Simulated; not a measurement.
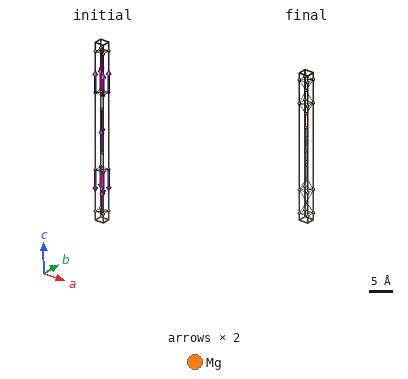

The structure of a crystal of Mg (built on the C_166 type) (coarse preliminary run) before (left) and after (right) a relaxation, at one scale. The purple arrows give the displacements (the part carried along by the change of the cell is left out), 2 times their true length.

The picture is a ball-and-stick view of the conventional cell (3 times the calculation's cell), seen slightly off an axis. Lengths and directions refer to the drawn axes.

Case: C type (R-3m, No. 166).

All numbers below come from DFT PBE, scalar-relativistic, plane waves, PAW. Settings: plane-wave cutoff 420 eV; k-point mesh 6 × 6 × 6; occupations gaussian; smearing width 0.1 eV; no spin polarisation; cell and atoms relaxed; force threshold 0.04 eV/Å; at most 70 steps.

Question: What changed between the two?

Answer: The largest moves relative to the cell, 2.58 Å, are those of Mg atoms. The drawn cell changes as follows: a = b 2.982 → 3.135 Å (+5.1 %), c 40.550 → 33.568 Å (−17.2 %); the volume changes by −8.5 %. Some distances before and after: Mg–Mg 9.590 → 3.204 Å, Mg–Mg 1.722 → 3.265 Å, Mg–Mg 4.055 → 3.110 Å, Mg–Mg 2.982 → 3.135 Å. New bonds form: Mg–Mg (4.06 → 3.11 Å), Mg–Mg (9.59 → 3.20 Å). The space group stays R-3m (No. 166). Over 24 accepted moves (26 points after the start) the energy falls by 7809 meV per atom. The largest force component goes from 0.42 to 0.0081 eV/Å. Pressure: 67.87 GPa at the start and −0.01 GPa at the end. The line search rejected the trial step at point 23 of the run. At 1 point the geometry stayed and the basis and grid were re-selected for the new cell (energy shift of less than 0.05 meV per atom at most each time). The run took roughly 80 core-seconds on a shared host.
